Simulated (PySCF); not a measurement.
# C3H6BGa: NMR shifts at several levels of theory

How much do the NMR shifts of C3H6BGa (`B[CH2][GaH][C]#C`) depend on the level of theory, and what does each level cost?

Programs: PySCF 2.14.0, with density-fitted response routines of our own. Each step states its level of theory. These are calculated values for one molecule in the gas phase, unless marked as measured. Atoms count from 0, in the outputs and in this text.

## 1. The molecule as given

11 atoms, charge 0, multiplicity 1; geometry from: GFN2-xTB. The atoms were then displaced at random by about 0.01 Å, so the start is not that level's minimum.

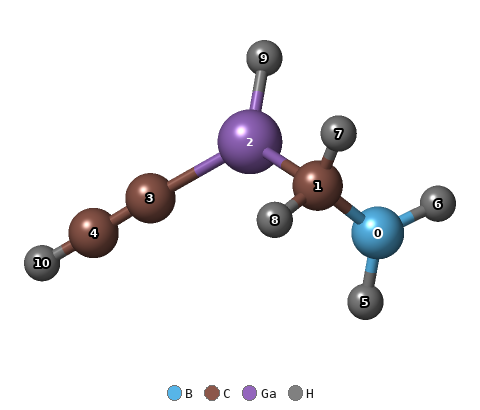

The starting geometry (boron blue, carbon brown, gallium purple, hydrogen grey), atoms numbered.

## 2. Geometry optimisation at PBE0-D3(BJ)/def2-SVP

Job settings and geometry (Å):

```
{"job": {"xc": "PBE0", "basis": "def2-SVP", "d3": "d3bj", "grid": 1, "shake": 0.01, "kind": "geom"}, "charge": 0, "multiplicity": 1}
B     -1.916620     0.566030     0.107150
C     -1.102950     0.175340     1.316890
Ga     0.305820    -0.959270     0.353960
C      2.062060    -0.201300    -0.285780
C      3.067990     0.266140    -0.679280
H     -1.656770     1.555340    -0.515340
H     -2.820310    -0.083420    -0.257080
H     -1.553230    -0.475950     2.048120
H     -0.531160     0.973580     1.843050
H      0.210120    -2.520820     0.135640
H      3.973160     0.678500    -1.003150
```

Run with:

```bash
> OMP_NUM_THREADS=1 python probes_run.py task.json out
```

One launch serves the whole session: the jobs run in the order shown.

Standard output:

```text
step   0  E = -2066.74726735  max force = 0.110832
step   1  E = -2066.75838081  max force = 0.007040
step   2  E = -2066.75896063  max force = 0.001371
step   3  E = -2066.75905410  max force = 0.000778
step   4  E = -2066.75909157  max force = 0.000953
step   5  E = -2066.75910078  max force = 0.000669
step   6  E = -2066.75910852  max force = 0.000533
step   7  E = -2066.75911064  max force = 0.000240
optimisation converged
```

It took 51 s on 1 thread of Intel Xeon Platinum 8259CL at 2.50GHz, shared host; peak memory 0.5 GiB.

Relaxation path:

```
step  energy from step 0 (eV)  largest force component (eV/Å)
   0                   0.0000                          5.6992
   1                  -0.3024                          0.3620
   2                  -0.3182                          0.0705
   3                  -0.3207                          0.0400
   4                  -0.3218                          0.0490
   5                  -0.3220                          0.0344
   6                  -0.3222                          0.0274
   7                  -0.3223                          0.0123
```

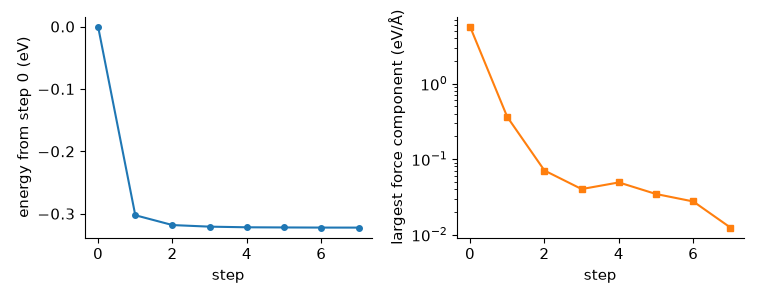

Energy and largest force along the relaxation.

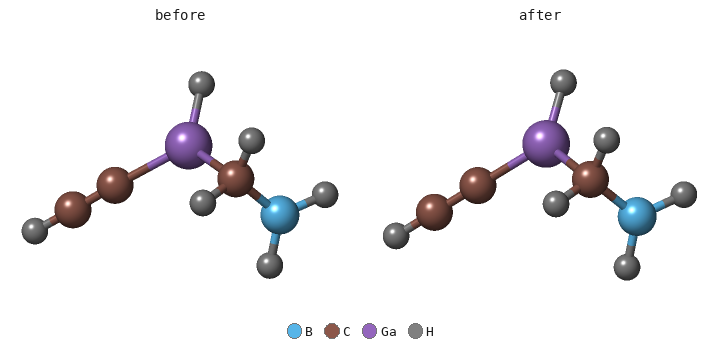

The geometry before (left) and after (right).

Close pairs (by a distance rule), those that changed most:

| bond | before (Å) | after (Å) | change (Å) |
| --- | --- | --- | --- |
| Ga2–C3 | 2.017 | 1.915 | -0.102 |
| C1–Ga2 | 2.049 | 1.995 | -0.054 |
| C3–C4 | 1.177 | 1.221 | +0.044 |
| B0–H6 | 1.171 | 1.213 | +0.042 |
| C4–H10 | 1.046 | 1.076 | +0.030 |
| C1–H7 | 1.078 | 1.101 | +0.023 |
| Ga2–H9 | 1.580 | 1.560 | -0.019 |
| B0–C1 | 1.509 | 1.524 | +0.015 |

The next job starts from the end point, and lists it.

| at the end point | value |
| --- | --- |
| point group (found at 0.08 Å tolerance) | C1 |
| rotational constants (GHz, main isotopes) | 6.644, 1.997, 1.693 |
| dipole moment (D) | 1.36 |

## 3. Nuclear shieldings: PBE0/6-31G*

Job settings and geometry (Å):

```
{"job": {"kind": "nmr", "xc": "PBE0", "basis": "6-31G*", "pop": true}, "charge": 0, "multiplicity": 1}
B     -1.895367     0.587182     0.112509
C     -1.007248     0.155962     1.273727
Ga     0.325600    -1.015339     0.361513
C      1.948101    -0.202599    -0.250228
C      2.980359     0.322250    -0.635855
H     -1.627507     1.569970    -0.544018
H     -2.836663    -0.094798    -0.233147
H     -1.466503    -0.520451     2.011243
H     -0.384835     0.940080     1.730545
H      0.112777    -2.554262     0.215356
H      3.889453     0.786257    -0.977266
```

With the program's defaults for keys left out, this is: GIAO PBE0/6-31G* NMR shielding, non-relativistic, gas phase.

Standard output:

```text
coarse grid: 42968 points
cycle   1  E = -2066.7317568531  dE = -2.128e-01  |g| = 6.755e-01  |ddm| = 3.318e+00
cycle   2  E = -2066.6927594970  dE =  3.900e-02  |g| = 8.583e-01  |ddm| = 1.543e+00
cycle   3  E = -2066.8189203636  dE = -1.262e-01  |g| = 4.751e-02  |ddm| = 9.257e-01
cycle   4  E = -2066.8190507628  dE = -1.304e-04  |g| = 3.428e-02  |ddm| = 6.329e-02
cycle   5  E = -2066.8193039185  dE = -2.532e-04  |g| = 1.714e-02  |ddm| = 4.114e-02
cycle   6  E = -2066.8193777639  dE = -7.385e-05  |g| = 1.873e-03  |ddm| = 1.355e-02
cycle   7  E = -2066.8193788651  dE = -1.101e-06  |g| = 2.561e-04  |ddm| = 2.607e-03
final grid: 90360 points
cycle   8  E = -2066.8194166700  dE = -2.063e-08  |g| = 2.279e-04  |ddm| = 9.070e-04
cycle   9  E = -2066.8194166630  dE =  7.033e-09  |g| = 2.817e-04  |ddm| = 5.628e-04
cycle  10  E = -2066.8194166849  dE = -2.191e-08  |g| = 9.868e-05  |ddm| = 3.211e-04
cycle  11  E = -2066.8194166875  dE = -2.551e-09  |g| = 1.063e-05  |ddm| = 8.344e-05
cycle  12  E = -2066.8194166875  dE = -2.638e-11  |g| = 2.652e-06  |ddm| = 1.296e-05
converged SCF energy = -2066.8194166875

GIAO shielding tensors (ppm)
atom      isotropic    diamagn.    paramagn.     s11        s22        s33       span
  0 B       45.025     196.460    -151.435    -23.753     16.612    142.215    165.969
  1 C      139.075     247.341    -108.266     50.520    160.617    206.087    155.567
  2 Ga    1413.001    2644.870   -1231.869   1210.670   1502.231   1526.103    315.432
  3 C      104.766     242.511    -137.745      7.948     19.675    286.676    278.728
  4 C       90.702     273.296    -182.594     25.185     27.587    219.335    194.149
  5 H       24.559      30.619      -6.061     18.577     25.951     29.148     10.571
  6 H       24.519      29.684      -5.165     18.841     26.158     28.558      9.718
  7 H       28.503      28.953      -0.450     25.742     26.451     33.317      7.575
  8 H       28.458      29.974      -1.516     25.725     26.334     33.315      7.590
  9 H       25.281      28.735      -3.454     19.325     20.365     36.153     16.828
 10 H       29.068      29.201      -0.133     25.085     25.520     36.598     11.513
```

It took 13 s on 1 thread of Intel Xeon Platinum 8259CL at 2.50GHz, shared host; peak memory 0.53 GiB.

The references, computed at this level on geometries of the same kind, shield at (ppm): ¹H TMS 31.96, ¹³C TMS 194.1, ¹¹B BF3·OEt2 112.3, ⁷¹Ga GaH4- 1880. Their shielding less the atom's gives the shift. The references are single molecules in the gas phase. Shifts against hydride references such as AlH4− lie on their own scale. Atoms listed in one row are averaged.

| atoms | environment | σ (ppm) | δ (ppm) |
| --- | --- | --- | --- |
| C4 | terminal alkyne carbon | 90.7 | 103.4 |
| C3 | alkyne carbon | 104.8 | 89.4 |
| C1 | sp3 CH2 bonded to B and Ga | 139.1 | 55.1 |
| H5, H6 | hydrogen on a boron bonded to C | 24.54 | 7.42 |
| H9 | hydrogen on a Ga bonded to 2 C | 25.28 | 6.68 |
| H7, H8 | hydrogen on an sp3 CH2 bonded to B and Ga | 28.48 | 3.48 |
| H10 | hydrogen on a terminal alkyne carbon | 29.07 | 2.90 |
| B0 | boron bonded to C, 2 H | 45.0 | 67.2 |
| Ga2 | Ga bonded to 2 C, H | 1413 | 467 |

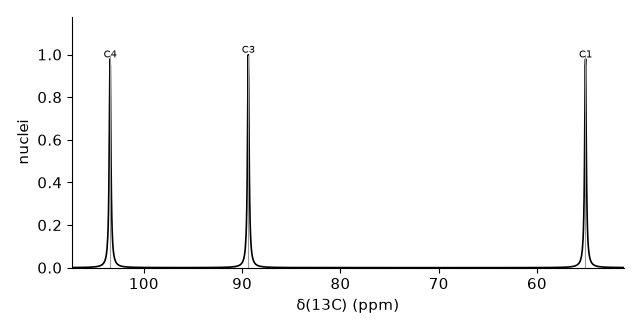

¹³C lines at the computed shifts, without couplings. Lines are broadened to a width of 0.19 ppm (Lorentzian).

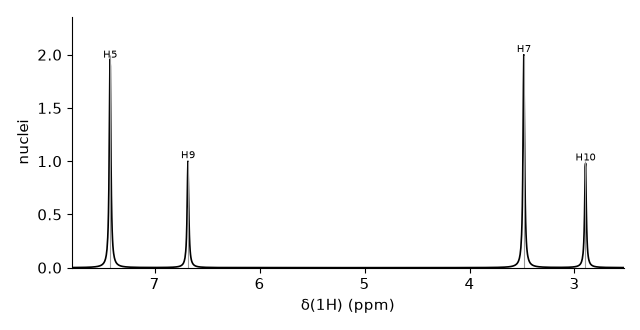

¹H lines at the computed shifts, without couplings. Lines are broadened to a width of 0.02 ppm (Lorentzian).

The run also stored atomic charges by several schemes (e):

```
atoms  Mulliken    IAO  Hirshfeld  ESP fit
   B0      0.08  -0.01       0.09     0.34
   C1     -0.56  -0.65      -0.22    -0.54
  Ga2     -0.14   0.73       0.45     0.70
   C3      0.13  -0.32      -0.20    -0.31
   C4     -0.23  -0.16      -0.08    -0.26
```

ESP fit charges:

```
atom  value (e)
  B0       0.34
  C1      -0.54
 Ga2       0.70
  C3      -0.31
  C4      -0.26
  H5      -0.14
  H6      -0.15
  H7       0.13
  H8       0.15
  H9      -0.19
 H10       0.29
```

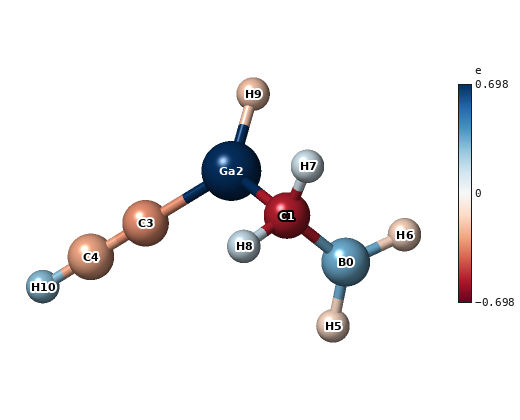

ESP fit charges, as colours on the atoms.

Mayer bond orders: B0–C1 1.11, C1–Ga2 0.92, Ga2–C3 1.13, C3–C4 2.60.

## 4. Shielding tensors: PBE0/def2-SVP

Settings changed since step 3:

```diff
@@ -1,2 +1,2 @@
-{"job": {"kind": "nmr", "xc": "PBE0", "basis": "6-31G*", "pop": true}, "charge": 0, "multiplicity": 1}
+{"job": {"kind": "nmr", "xc": "PBE0", "basis": "def2-SVP", "pop": true}, "charge": 0, "multiplicity": 1}
 B     -1.895367     0.587182     0.112509
```

Method: GIAO PBE0/def2-SVP NMR shielding, non-relativistic, gas phase.

Standard output:

```text
coarse grid: 42968 points
cycle   1  E = -2066.6721177765  dE = -2.643e-01  |g| = 6.376e-01  |ddm| = 3.557e+00
cycle   2  E = -2066.6372200534  dE =  3.490e-02  |g| = 7.955e-01  |ddm| = 1.386e+00
cycle   3  E = -2066.7517278751  dE = -1.145e-01  |g| = 4.581e-02  |ddm| = 8.229e-01
cycle   4  E = -2066.7517514311  dE = -2.356e-05  |g| = 4.081e-02  |ddm| = 6.869e-02
cycle   5  E = -2066.7521610244  dE = -4.096e-04  |g| = 1.421e-02  |ddm| = 4.083e-02
cycle   6  E = -2066.7522116583  dE = -5.063e-05  |g| = 1.985e-03  |ddm| = 1.268e-02
cycle   7  E = -2066.7522128925  dE = -1.234e-06  |g| = 4.253e-04  |ddm| = 2.585e-03
final grid: 90360 points
cycle   8  E = -2066.7522513533  dE =  8.772e-09  |g| = 5.258e-04  |ddm| = 1.325e-03
cycle   9  E = -2066.7522512991  dE =  5.419e-08  |g| = 6.912e-04  |ddm| = 1.185e-03
cycle  10  E = -2066.7522514290  dE = -1.299e-07  |g| = 3.146e-05  |ddm| = 6.686e-04
cycle  11  E = -2066.7522514292  dE = -2.260e-10  |g| = 1.647e-05  |ddm| = 4.038e-05
converged SCF energy = -2066.7522514292

GIAO shielding tensors (ppm)
atom      isotropic    diamagn.    paramagn.     s11        s22        s33       span
  0 B       41.175     196.539    -155.364    -31.951     12.248    143.229    175.180
  1 C      137.986     246.445    -108.459     44.242    160.506    209.208    164.966
  2 Ga    1371.922    2637.480   -1265.557   1120.489   1464.245   1531.032    410.543
  3 C      100.782     253.629    -152.847      3.704     11.568    287.073    283.369
  4 C       88.429     260.139    -171.710     21.680     23.077    220.530    198.850
  5 H       24.079      30.461      -6.382     17.748     25.807     28.682     10.934
  6 H       24.045      29.465      -5.421     17.970     26.021     28.144     10.173
  7 H       27.734      28.142      -0.408     24.897     25.902     32.403      7.506
  8 H       27.677      29.948      -2.271     25.006     25.551     32.475      7.469
  9 H       25.297      28.199      -2.902     19.950     20.321     35.620     15.670
 10 H       28.460      32.676      -4.216     24.193     24.510     36.677     12.484
```

It took 13 s on 1 thread of Intel Xeon Platinum 8259CL at 2.50GHz, shared host; peak memory 0.65 GiB.

This run: δ C4 105.3, C3 92.9, C1 55.7, B0 69.5, H5 7.28, H9 6.05 ppm (means over like atoms).

## 5. Shielding tensors: PBE0/def2-TZVP

Settings changed since step 4:

```diff
@@ -1,2 +1,2 @@
-{"job": {"kind": "nmr", "xc": "PBE0", "basis": "def2-SVP", "pop": true}, "charge": 0, "multiplicity": 1}
+{"job": {"kind": "nmr", "xc": "PBE0", "basis": "def2-TZVP", "pop": true}, "charge": 0, "multiplicity": 1}
 B     -1.895367     0.587182     0.112509
```

Method: GIAO PBE0/def2-TZVP NMR shielding, non-relativistic, gas phase.

Standard output:

```text
coarse grid: 42968 points
cycle   1  E = -2067.0460945459  dE = -2.108e-01  |g| = 8.781e-01  |ddm| = 2.942e+00
cycle   2  E = -2066.9747391781  dE =  7.136e-02  |g| = 1.180e+00  |ddm| = 1.499e+00
cycle   3  E = -2067.1542288252  dE = -1.795e-01  |g| = 3.769e-02  |ddm| = 9.088e-01
cycle   4  E = -2067.1543913633  dE = -1.625e-04  |g| = 2.232e-02  |ddm| = 5.289e-02
cycle   5  E = -2067.1544877528  dE = -9.639e-05  |g| = 1.001e-02  |ddm| = 2.002e-02
cycle   6  E = -2067.1545118543  dE = -2.410e-05  |g| = 3.761e-03  |ddm| = 6.931e-03
cycle   7  E = -2067.1545153330  dE = -3.479e-06  |g| = 3.687e-04  |ddm| = 3.037e-03
final grid: 90360 points
cycle   8  E = -2067.1545335084  dE = -4.358e-08  |g| = 3.489e-04  |ddm| = 3.118e-03
cycle   9  E = -2067.1545335017  dE =  6.726e-09  |g| = 3.896e-04  |ddm| = 7.365e-04
cycle  10  E = -2067.1545335433  dE = -4.157e-08  |g| = 8.648e-05  |ddm| = 3.548e-04
cycle  11  E = -2067.1545335451  dE = -1.786e-09  |g| = 2.074e-05  |ddm| = 5.578e-05
cycle  12  E = -2067.1545335452  dE = -1.060e-10  |g| = 5.034e-06  |ddm| = 1.761e-05
converged SCF energy = -2067.1545335452

GIAO shielding tensors (ppm)
atom      isotropic    diamagn.    paramagn.     s11        s22        s33       span
  0 B       30.588     196.436    -165.848    -46.155      1.945    135.975    182.131
  1 C      127.213     243.273    -116.060     28.401    151.328    201.909    173.508
  2 Ga    1243.414    2644.467   -1401.053    970.401   1336.416   1423.424    453.022
  3 C       86.912     251.781    -164.869    -16.523    -10.405    287.664    304.187
  4 C       75.985     270.712    -194.727      3.351      5.175    219.428    216.077
  5 H       24.269      30.278      -6.009     17.913     26.054     28.839     10.926
  6 H       24.220      29.629      -5.408     18.162     26.264     28.236     10.074
  7 H       27.855      28.061      -0.206     25.145     26.183     32.237      7.092
  8 H       27.820      29.308      -1.488     25.317     25.782     32.359      7.042
  9 H       25.336      27.694      -2.358     20.223     20.333     35.452     15.230
 10 H       28.576      30.692      -2.115     24.258     24.666     36.806     12.548
```

Wall time 30 s (1 thread of Intel Xeon Platinum 8259CL at 2.50GHz, shared host); peak memory 0.96 GiB.

Key values: δ C4 110.7, C3 99.7, C1 59.4, B0 72.0, H5 7.24, H9 6.15 ppm (means over like atoms).

(Continued in part 2 of 2.)
